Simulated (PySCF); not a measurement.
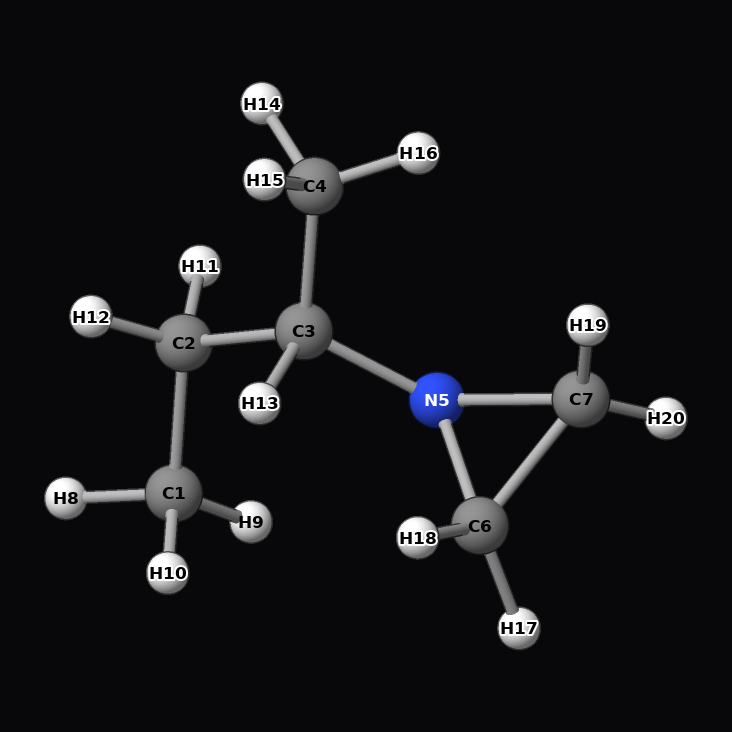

The questions are on isotropic NMR shieldings of the H atoms. Geometry: a frame of a GFN2-xTB molecular-dynamics simulation, not a minimum. Level of theory: GIAO PBE0/pcSseg-1 NMR shielding, non-relativistic, gas phase (PySCF 2.14.0).

Give the isotropic NMR shieldings of the H atoms atom by atom.

```tsv
atom	σ (ppm)
H8	29.98
H9	29.44
H10	31.18
H11	27.86
H12	30.17
H13	27.90
H14	31.06
H15	31.02
H16	31.53
H17	26.65
H18	29.68
H19	30.46
H20	29.70
```

The PBE0/pcSseg-1 NMR shielding run behind this (20 atoms in its input) took 68 s on one thread (processor not recorded).
